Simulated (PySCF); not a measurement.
# C₉H₈: NMR shifts and electronic excitations in gas and solvents, part 2 of 2

PySCF 2.14.0. Atoms count from 0.

## Step 5: TDDFT and polarisability: CAM-B3LYP/def2-SVPD

Job settings and geometry (Å):

```
{"job": {"kind": "uv", "xc": "CAM-B3LYP", "basis": "def2-SVPD", "dynamic": true, "nstates": 6, "ntriplets": 0}, "charge": 0, "multiplicity": 1}
C      3.831439     0.319029    -0.489655
C      2.687952    -0.030564    -0.273188
C      1.341311    -0.390796    -0.043031
C      0.709635    -1.483360     0.435958
C     -0.679466    -0.864634     0.348238
C     -1.755266    -1.578129    -0.432802
C     -1.074220     0.016779     1.532992
C     -0.464873     1.110184     1.053087
C      0.047784     0.412578    -0.192499
H      4.846383     0.617371    -0.676141
H      1.066132    -2.449108     0.802570
H     -2.605099    -0.907244    -0.630987
H     -1.365515    -1.945412    -1.394395
H     -2.135794    -2.446016     0.129885
H     -1.619287    -0.205641     2.454530
H     -0.319324     2.124364     1.432661
H     -0.189473     0.823316    -1.184845
```

Method: TDDFT CAM-B3LYP/def2-SVPD, vertical, gas phase, core orbitals frozen in the response.

The log of the run:

```text
coarse grid: 14736 points
cycle   1  E = -347.0284350393  dE =  1.720e+00  |g| = 3.333e-01  |ddm| = 1.421e+01
cycle   2  E = -347.0539463224  dE = -2.551e-02  |g| = 1.968e-01  |ddm| = 2.352e+00
cycle   3  E = -347.0637125342  dE = -9.766e-03  |g| = 4.488e-02  |ddm| = 6.627e-01
cycle   4  E = -347.0641166125  dE = -4.041e-04  |g| = 2.614e-02  |ddm| = 2.960e-01
cycle   5  E = -347.0642814943  dE = -1.649e-04  |g| = 7.449e-03  |ddm| = 1.006e-01
cycle   6  E = -347.0642942067  dE = -1.271e-05  |g| = 2.157e-03  |ddm| = 2.043e-02
cycle   7  E = -347.0642954828  dE = -1.276e-06  |g| = 5.838e-04  |ddm| = 7.055e-03
final grid: 143848 points
cycle   8  E = -347.1423243395  dE = -3.891e-05  |g| = 3.015e-03  |ddm| = 1.913e-01
cycle   9  E = -347.1423250723  dE = -7.328e-07  |g| = 2.670e-03  |ddm| = 2.254e-02
cycle  10  E = -347.1423268288  dE = -1.756e-06  |g| = 4.190e-04  |ddm| = 7.037e-03
cycle  11  E = -347.1423268572  dE = -2.846e-08  |g| = 2.571e-04  |ddm| = 1.473e-03
cycle  12  E = -347.1423268723  dE = -1.502e-08  |g| = 8.531e-05  |ddm| = 8.927e-04
cycle  13  E = -347.1423268741  dE = -1.812e-09  |g| = 9.777e-06  |ddm| = 2.060e-04
cycle  14  E = -347.1423268741  dE = -3.070e-11  |g| = 4.362e-06  |ddm| = 5.102e-05
converged SCF energy = -347.1423268741

Static polarisability (au): isotropic 100.790, principal 74.850 88.126 139.395

Singlet excitations
state   eV       nm        f      main configurations
  1   4.9316    251.4   0.05765   H->L 0.67, H-1->L 0.22
  2   5.1280    241.8   0.08105   H-1->L 0.54, H->L 0.23, H-2->L 0.11
  3   5.7740    214.7   0.00736   H-2->L 0.54, H-1->L 0.15
  4   5.9604    208.0   0.00842   H->L+4 0.47, H->L+1 0.13, H-2->L 0.11
  5   6.2337    198.9   0.03695   H->L+1 0.28, H-3->L 0.25, H->L+4 0.11
  6   6.5162    190.3   0.00162   H-3->L 0.54, H->L+1 0.23
```

Run time: 2.8 min. Hardware: 1 thread, shared host.

Frontier orbitals and where they lie:

| orbital | eV | atoms |
| --- | --- | --- |
| HOMO−3 | -9.94 | C8 21 %, C4 18 %, C7 10 % |
| HOMO−2 | -9.52 | C0 30 %, C1 30 %, C7 9 % |
| HOMO−1 | -8.56 | C6 21 %, C7 19 %, C0 11 % |
| HOMO | -7.97 | C3 24 %, C2 19 %, C0 18 % |
| LUMO | -0.05 | C3 22 %, C2 18 %, C0 14 % |
| LUMO+1 | 1.34 | C6 23 %, C7 19 %, C0 9 % |
| LUMO+2 | 1.49 | C5 15 %, C6 13 %, C3 11 % |

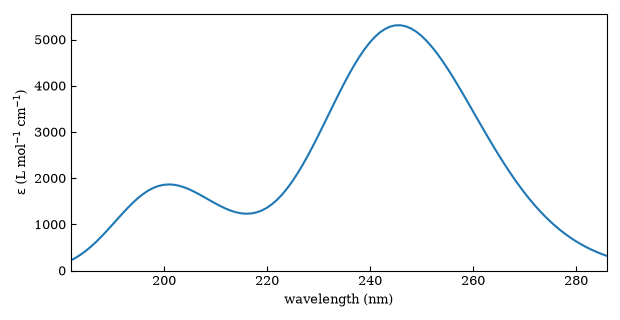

Absorption spectrum: each of the 6 states is a Gaussian band of 0.4 eV half-width at 1/e. Beyond the last state computed it falls off for lack of states.

Ground-state properties from the same run:

| property | computed |
| --- | --- |
| dipole moment (D) | 0.66 |
| polarisability (Å³) | 14.94 |
| HOMO–LUMO gap (eV) | 7.91 |
| −ε(HOMO) (eV) | 7.97 |
| C6 with itself (au) | 3809 |

## Step 6: Ultraviolet spectrum: CAM-B3LYP/def2-SVPD in acetone

The job, as its differences from that of step 5:

```diff
@@ -1,2 +1,2 @@
-{"job": {"kind": "uv", "xc": "CAM-B3LYP", "basis": "def2-SVPD", "dynamic": true, "nstates": 6, "ntriplets": 0}, "charge": 0, "multiplicity": 1}
+{"job": {"kind": "uv", "xc": "CAM-B3LYP", "basis": "def2-SVPD", "solvent": "acetone", "nstates": 6, "ntriplets": 0}, "charge": 0, "multiplicity": 1}
 C      3.831439     0.319029    -0.489655
```

Level: TDDFT CAM-B3LYP/def2-SVPD, vertical, IEF-PCM acetone (non-equilibrium linear response), core orbitals frozen in the response.

The log of the run:

```text
coarse grid: 14736 points
cycle   1  E = -347.0363470693  dE =  1.713e+00  |g| = 3.244e-01  |ddm| = 1.424e+01
cycle   2  E = -347.0608507761  dE = -2.450e-02  |g| = 1.887e-01  |ddm| = 2.216e+00
cycle   3  E = -347.0694176048  dE = -8.567e-03  |g| = 5.343e-02  |ddm| = 6.760e-01
cycle   4  E = -347.0699215237  dE = -5.039e-04  |g| = 3.361e-02  |ddm| = 2.582e-01
cycle   5  E = -347.0702027825  dE = -2.813e-04  |g| = 5.900e-03  |ddm| = 1.223e-01
cycle   6  E = -347.0702113202  dE = -8.538e-06  |g| = 1.560e-03  |ddm| = 1.737e-02
final grid: 143848 points
cycle   7  E = -347.1482072037  dE = -3.818e-05  |g| = 3.587e-03  |ddm| = 1.967e-01
cycle   8  E = -347.1482072977  dE = -9.405e-08  |g| = 3.652e-03  |ddm| = 2.491e-02
cycle   9  E = -347.1482107074  dE = -3.410e-06  |g| = 5.333e-04  |ddm| = 9.624e-03
cycle  10  E = -347.1482107659  dE = -5.844e-08  |g| = 2.253e-04  |ddm| = 1.856e-03
cycle  11  E = -347.1482107778  dE = -1.191e-08  |g| = 6.921e-05  |ddm| = 6.449e-04
cycle  12  E = -347.1482107790  dE = -1.206e-09  |g| = 1.288e-05  |ddm| = 2.502e-04
cycle  13  E = -347.1482107790  dE = -4.536e-11  |g| = 4.928e-06  |ddm| = 5.310e-05
converged SCF energy = -347.1482107790

Static polarisability (au): isotropic 136.647, principal 102.492 120.271 187.178

Singlet excitations
state   eV       nm        f      main configurations
  1   4.9159    252.2   0.09644   H->L 0.79, H-1->L 0.12
  2   5.1335    241.5   0.09308   H-1->L 0.68, H->L 0.13, H-2->L 0.09
  3   5.7594    215.3   0.00530   H-2->L 0.62, H-1->L 0.10
  4   5.9612    208.0   0.00638   H->L+3 0.30, H->L+4 0.23, H->L+1 0.15
  5   6.2620    198.0   0.06442   H-3->L 0.40, H->L+1 0.20
  6   6.4974    190.8   0.00191   H-3->L 0.41, H->L+1 0.32
```

Run time: 2.3 min. Hardware: 1 thread, shared host.

In short: HOMO -8.04 eV, LUMO -0.09 eV; lowest singlet 4.92 eV.

## Step 7: Excited states and response: CAM-B3LYP/def2-SVPD in water

The job, as its differences from that of step 6:

```diff
@@ -1,2 +1,2 @@
-{"job": {"kind": "uv", "xc": "CAM-B3LYP", "basis": "def2-SVPD", "solvent": "acetone", "nstates": 6, "ntriplets": 0}, "charge": 0, "multiplicity": 1}
+{"job": {"kind": "uv", "xc": "CAM-B3LYP", "basis": "def2-SVPD", "solvent": "water", "nstates": 6, "ntriplets": 0}, "charge": 0, "multiplicity": 1}
 C      3.831439     0.319029    -0.489655
```

Level: TDDFT CAM-B3LYP/def2-SVPD, vertical, IEF-PCM water (non-equilibrium linear response), core orbitals frozen in the response.

The log of the run:

```text
coarse grid: 14736 points
cycle   1  E = -347.0368146958  dE =  1.712e+00  |g| = 3.240e-01  |ddm| = 1.424e+01
cycle   2  E = -347.0612751742  dE = -2.446e-02  |g| = 1.884e-01  |ddm| = 2.211e+00
cycle   3  E = -347.0697973788  dE = -8.522e-03  |g| = 5.379e-02  |ddm| = 6.765e-01
cycle   4  E = -347.0703123188  dE = -5.149e-04  |g| = 3.357e-02  |ddm| = 2.563e-01
cycle   5  E = -347.0705930095  dE = -2.807e-04  |g| = 5.818e-03  |ddm| = 1.229e-01
cycle   6  E = -347.0706013468  dE = -8.337e-06  |g| = 1.544e-03  |ddm| = 1.733e-02
final grid: 143848 points
cycle   7  E = -347.1485951214  dE = -3.823e-05  |g| = 3.554e-03  |ddm| = 1.970e-01
cycle   8  E = -347.1485952847  dE = -1.633e-07  |g| = 3.581e-03  |ddm| = 2.476e-02
cycle   9  E = -347.1485985652  dE = -3.280e-06  |g| = 5.152e-04  |ddm| = 9.510e-03
cycle  10  E = -347.1485986191  dE = -5.395e-08  |g| = 2.238e-04  |ddm| = 1.829e-03
cycle  11  E = -347.1485986309  dE = -1.179e-08  |g| = 6.772e-05  |ddm| = 6.356e-04
cycle  12  E = -347.1485986320  dE = -1.159e-09  |g| = 1.267e-05  |ddm| = 2.450e-04
cycle  13  E = -347.1485986321  dE = -4.593e-11  |g| = 4.865e-06  |ddm| = 5.269e-05
converged SCF energy = -347.1485986321

Static polarisability (au): isotropic 139.490, principal 105.043 122.948 190.479

Singlet excitations
state   eV       nm        f      main configurations
  1   4.9204    252.0   0.09307   H->L 0.79, H-1->L 0.13
  2   5.1363    241.4   0.09337   H-1->L 0.68, H->L 0.14, H-2->L 0.09
  3   5.7595    215.3   0.00481   H-2->L 0.63, H-1->L 0.10
  4   5.9628    207.9   0.00592   H->L+3 0.48, H->L+1 0.15, H-2->L 0.09
  5   6.2650    197.9   0.06393   H-3->L 0.41, H->L+1 0.19, H->L+3 0.09
  6   6.4971    190.8   0.00182   H-3->L 0.40, H->L+1 0.33, H->L+3 0.10
```

Run time: 2.3 min. Hardware: 1 thread, shared host.

In short: HOMO -8.05 eV, LUMO -0.10 eV; lowest singlet 4.92 eV.

## Step 8: Comparing the runs: NMR shifts

Shifts (ppm) of some atoms, chosen among heavy atoms and hydrogens apart, with basis size and wall time:

| run | C3 | C6 | C7 | C0 | C4 | H10 | H9 | functions | time |
| --- | --- | --- | --- | --- | --- | --- | --- | --- | --- |
| PBE0/pcSseg-1 in acetone | 167.8 | 158.0 | 152.9 | 96.0 | 58.7 | 7.24 | 3.97 | 193 | 88 s |
| PBE0/pcSseg-1 in water | 168.2 | 158.2 | 153.0 | 96.2 | 58.8 | 7.26 | 4.00 | 193 | 81 s |

The continuum's effect on the ground state:

| solvent | ε | polarisation energy (Eh) | μ (D) |
| --- | --- | --- | --- |
| acetone | 20.49 | -0.0070 | 1.03 |
| water | 78.36 | -0.0076 | 1.06 |

## Step 9: Comparing the runs: electronic excitations

Excitations and ground-state properties, with basis size and wall time:

| run | lowest singlet (eV) | brightest (eV) | f | gap (eV) | α (Å³) | μ (D) | functions | time |
| --- | --- | --- | --- | --- | --- | --- | --- | --- |
| CAM-B3LYP/def2-SVPD | 4.93 | 5.13 | 0.081 | 7.91 | 14.94 | 0.66 | 244 | 2.8 min |
| CAM-B3LYP/def2-SVPD in acetone | 4.92 | 4.92 | 0.096 | 7.95 | 20.25 | 0.98 | 244 | 2.3 min |
| CAM-B3LYP/def2-SVPD in water | 4.92 | 5.14 | 0.093 | 7.96 | 20.67 | 1.00 | 244 | 2.3 min |

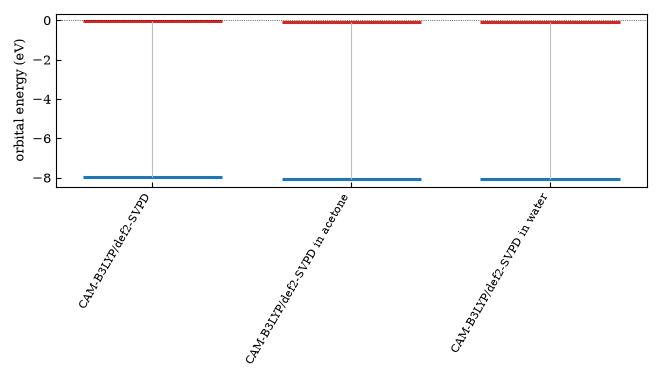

HOMO (blue) and LUMO (red) run by run.

The continuum's effect on the ground state:

| solvent | ε | polarisation energy (Eh) | μ (D) |
| --- | --- | --- | --- |
| acetone | 20.49 | -0.0067 | 0.98 |
| water | 78.36 | -0.0071 | 1.00 |

## Step 10: Outcome

What follows sums up all 2 parts.

```
                                                                       quantity                                                         value
                                                                    point group                                                            C1
                                           rotational constants (main isotopes)                                          3.71, 1.20, 1.03 GHz
                                ¹³C shifts against TMS (PBE0/pcSseg-1, acetone)  167.8, 158.0, 152.9, 142.3, 96.0, 82.8, 60.8, 58.7, 17.9 ppm
¹H shifts against TMS (PBE0/pcSseg-1, acetone, means over atoms taken as alike)                        7.24, 7.03, 6.94, 3.97, 3.60, 1.49 ppm
                                           lowest singlet (CAM-B3LYP/def2-SVPD)                                   4.93 eV (251 nm), f = 0.058
                                       brightest single state of those computed                                   state 2, 5.13 eV, f = 0.081
                                                       range of the shift of C3                                            167.8 to 168.2 ppm
                                                    range of the lowest singlet                                               4.92 to 4.93 eV
```

In words: The optimisation took 4 steps and gained 0.101 eV; among the close pairs (by a distance rule), C0–H9 changed most, from 1.049 to 1.074 Å. At PBE0/pcSseg-1: Shielding is most anisotropic at C1 (span 301 ppm, paramagnetic term -142 ppm). The first singlet state (HOMO→LUMO 0.67, HOMO−1→LUMO 0.22) lies at 4.93 eV and is bright; of the 6 states computed, the strongest absorption comes from state 2 at 5.13 eV. Across the 2 runs the shift of C3 moves most, between 167.8 (PBE0/pcSseg-1 in acetone) and 168.2 ppm (PBE0/pcSseg-1 in water). The continuum holds electrostatics alone: no hydrogen bonds to the solvent, and the gas-phase geometry is kept. The lowest singlet runs from 4.92 eV (CAM-B3LYP/def2-SVPD in acetone) to 4.93 eV (CAM-B3LYP/def2-SVPD), while the orbital gap spans 7.91 to 7.96 eV. The lowest state need not be the same one in every run.
